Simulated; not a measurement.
# A series of single points on GdO

System: GdO (2 atoms in the cell).
Method: Kohn-Sham DFT of a periodic cell, PBE, built-in PAW, spin-polarised.

The 6 runs differ only in the geometry, by an even scaling of the cell at fixed fractional positions. The structure was built on a prototype by a generator; it need not be a known phase.

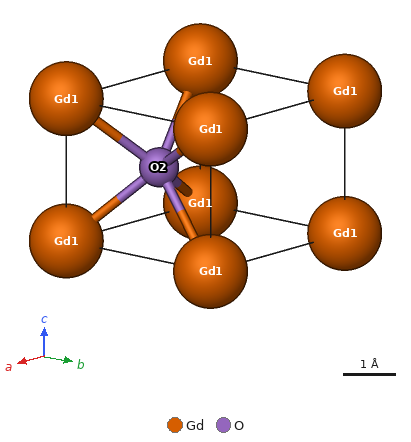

Figure 1. The structure of run 4 (ball-and-stick view of the cell of the calculation, seen at an oblique angle; atoms are numbered from 1 in the order of the input).

**Input of run 4**
```yaml
crystal:
  lattice:
    - [3.1339180589, 0.0, 0.0]
    - [-1.5669590294, 2.7140526465, 0.0]
    - [0.0, 0.0, 3.0585487538]
  atoms:
    - { symbol: Gd, position: [0.0, 0.0, 0.0], spin: 7.0 }
    - { symbol: O, position: [0.6666666667, 0.3333333333, 0.5] }
hamiltonian:
  xc: pbe
  pseudopotentials: { kind: paw }
magnetization:
  spin_polarized: true
kpoints:
  mp_grid: { grid: [10, 10, 9] }
scf:
  occupations: { method: fermi_dirac, width: 0.05 }
output:
  forces: true
  stress: true
  eigenvalues: true
```

Command:
```bash
dft run input.yaml --threads 2 --pin off --max-ram 5632MiB --backend cpu --events-out ev --progress --plain --runs-dir out
```

Lattice vectors (Å) and fractional positions of run 4:
```
   3.133918    0.000000    0.000000
  -1.566959    2.714053    0.000000
   0.000000    0.000000    3.058549
Gd  0.000000  0.000000  0.000000
O   0.666667  0.333333  0.500000
```

Run 5 differs from it as follows:
```diff
-    - [3.1339180589, 0.0, 0.0]
-    - [-1.5669590294, 2.7140526465, 0.0]
-    - [0.0, 0.0, 3.0585487538]
+    - [3.1542687464, 0.0, 0.0]
+    - [-1.5771343732, 2.7316768588, 0.0]
+    - [0.0, 0.0, 3.0784100166]
```

**Results, with one run withheld**

| run | volume per atom (Å³) | free energy per atom, from the lowest run given (meV) | pressure (GPa) |
| --- | --- | --- | --- |
| 1 | 11.987 | 303.97 | 47.68 |
| 2 | 12.242 | 233.06 | 41.51 |
| 3 | 12.752 | 118.25 | 31.07 |
| 4 | 13.007 | 72.27 | 26.72 |
| 5 | 13.262 | ? | ? |
| 6 | 13.518 | 0.00 | 18.91 |

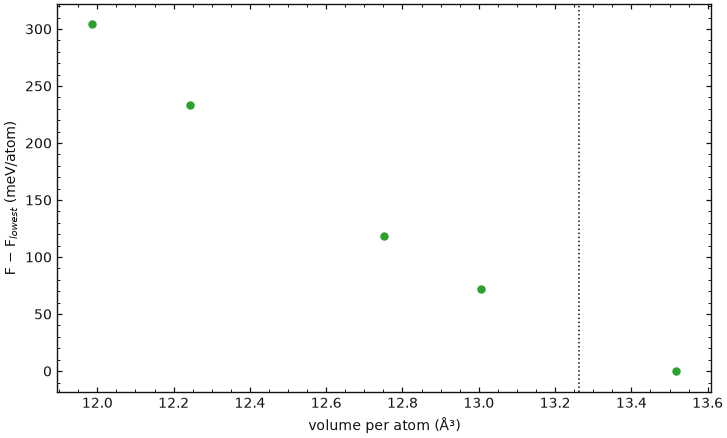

Figure 2. Free energy per atom of the runs given; the dotted line marks run 5.

Estimate the energy of run 5 from the others.

A cubic polynomial in V^(−2/3) (the Birch–Murnaghan form), fitted to the 5 runs given, misses them by at most 0.08 meV per atom. With x = V^(−2/3) − 0.18388 Å⁻², it reads F = 131.97 + 20900 x + 4.8947e+05 x² + 1.3829e+06 x³ (meV per atom). At run 5 it gives 33.19 meV per atom, and the run itself gives 33.01. The slope of the fit gives a pressure −dF/dV of 22.62 GPa there, and the run prints 22.64 GPa. The fit has no minimum inside this range.

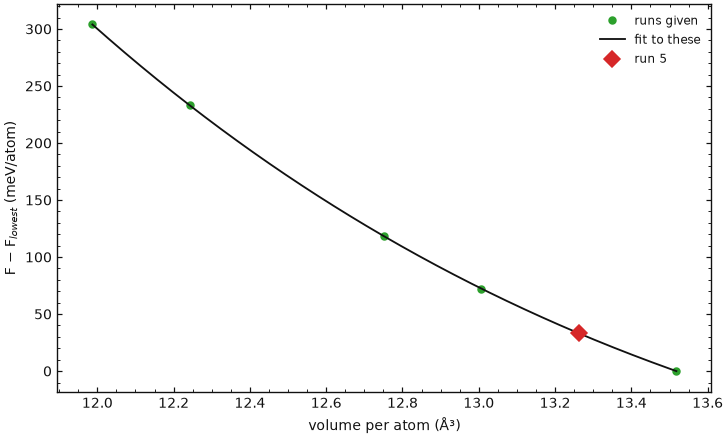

Figure 3. The fit and the withheld run.

**Output, shortened to warnings, some set-up lines, iterations and results (run 5)**
```
Basis set: ecut = 420 eV, 527 PW (Γ), exchange–correlation on 48×48×48 points (8 copies of the dense FFT grid, shifted against one another)
Symmetry: 12 space group operations
k-points: 70 of 900 (time reversal used)
Initial density: superposition of atomic densities (chi_scale 0.1, normalization cell, long waves kept (reshape's long-wave potential 0.00 eV rms))
[...]
SCF iter   1: F=—  HF=-9902.576226 eV  |F-HF|=—  |Δ(HF+E_count)|=         —  Δρ=6.57e-2 (↑6.57e-2 ↓5.65e-2)  dr2=3.45e0  dr2_m=8.73e-2  M=6.926 μB ∫|m|=6.969 μB  β_m=0.30  …
SCF iter   2: F=—  HF=-9901.964446 eV  |F-HF|=—  |Δ(HF+E_count)|=   6.12e-1  Δρ=2.86e-2 (↑2.86e-2 ↓2.58e-2)  dr2=6.15e-1  dr2_m=4.40e-2  M=6.927 μB ∫|m|=6.966 μB  β_m=0.40  …
SCF iter   3: F=—  HF=-9901.867169 eV  |F-HF|=—  |Δ(HF+E_count)|=   9.73e-2  Δρ=1.31e-2 (↑9.01e-3 ↓1.31e-2)  dr2=5.11e-2  dr2_m=1.44e-2  M=6.933 μB ∫|m|=6.969 μB  β_m=0.64  …
SCF iter   4: F=—  HF=-9901.916783 eV  |F-HF|=—  |Δ(HF+E_count)|=   4.96e-2  Δρ=5.01e-3 (↑2.93e-3 ↓5.01e-3)  dr2=3.02e-3  dr2_m=2.94e-3  M=6.960 μB ∫|m|=6.994 μB  β_m=0.82  …
SCF iter   5: F=—  HF=-9901.937463 eV  |F-HF|=—  |Δ(HF+E_count)|=   2.07e-2  Δρ=3.15e-3 (↑2.49e-3 ↓3.15e-3)  dr2=7.03e-3  dr2_m=3.47e-4  M=7.004 μB ∫|m|=7.037 μB  β_m=0.78  …
[... 10 lines ...]
SCF iter  16: F=—  HF=-9901.944681 eV  |F-HF|=—  |Δ(HF+E_count)|=   7.53e-5  Δρ=1.69e-4 (↑1.61e-4 ↓1.69e-4)  dr2=1.43e-6  dr2_m=5.47e-6  M=7.251 μB ∫|m|=7.280 μB  β_m=0.51  …
SCF iter  17: F=—  HF=-9901.944785 eV  |F-HF|=—  |Δ(HF+E_count)|=   1.05e-4  Δρ=4.50e-5 (↑2.98e-5 ↓4.50e-5)  dr2=2.28e-7  dr2_m=2.04e-7  M=7.282 μB ∫|m|=7.310 μB  β_m=0.80  …
SCF iter  18: F=—  HF=-9901.944787 eV  |F-HF|=—  |Δ(HF+E_count)|=   1.20e-6  Δρ=1.81e-5 (↑1.78e-5 ↓1.81e-5)  dr2=8.80e-9  dr2_m=7.40e-8  M=7.277 μB ∫|m|=7.305 μB  β_m=0.75  …
SCF iter  19: F=-9901.944788 eV  HF=-9901.944788 eV  |F-HF|=3.46e-10  |Δ(HF+E_count)|=   9.75e-7  Δρ=7.13e-6 (↑4.88e-6 ↓7.13e-6)  dr2=6.23e-9  dr2_m=7.12e-9  M=7.279 μB …
SCF 1 converged in 19 iterations: F = -9901.944788 eV  dr2 = 6.23e-9
SCF converged after 19 iterations
Magnetization: 7.2793 μB (15.6396 up, 8.3604 down)
Absolute magnetization: 7.3070 μB (∫|ρ↑−ρ↓|, with the PAW one-centre terms)
Spin contamination: 0.0151 ħ² per cell (⟨S²⟩ above its minimum at these occupations)
Per-site moments (μB) at R_I (Å): [(6.85325094861486, 0.9835874145854984), (0.0007118010790570657, 0.9835874145854984)]
Free energy (F): -9901.944788 eV
Harris-Foulkes:  -9901.944788 eV  (|F-HF|=3.46e-10)
Internal energy: -9901.930466 eV  (E = F + TS)
E sigma→0 (E₀):  -9901.937627 eV
Entropy (-TS):   -0.014322 eV (-7.161 meV/atom)
Fermi energy:    19.195301 eV
--- Per-component energies (eV) ---
  E_band       = 138.461645
  E_kinetic    = 589.128775
  E_local      = -1813.532401  (includes V_loc(G=0)·N_el)
  E_nonlocal   = 337.565613
  E_hartree    = 759.296142
  E_xc         = -311.622396
  E_vxc        = -353.347472  (∫ρ·V_xc dr)
  E_paw        = -6607.810769  (= ΣΔE_a)
  E_vpaw       = -139.951401  (= ΣTr[D̂ρ^β])
  E_aug_tail   = 0.002440  (compensation charges beyond the density's cutoff)
  E_ewald      = -2854.957870
  E_smearing   = -0.014322  (= −TS)
  E_closure    = -0.000000  (closes the sum)
  Σ components = -9901.944788   (vs F -9901.944788, Δ=0.00e0)
--- Forces (eV/Å), atoms counted from 1 ---
  atom   1  Gd     0.00000000     0.00000000     0.00000000
  atom   2  O      0.00000000     0.00000000     0.00000000
  max |Σ_I F_I| component: 9.25e-17 eV/Å
--- Stress (GPa, compression-positive) ---
       23.569209       0.000000       0.000000
        0.000000      23.569209       0.000000
        0.000000       0.000000      20.783990
  P = ⅓ Tr σ = 22.6408 GPa (226.408 kbar)
```
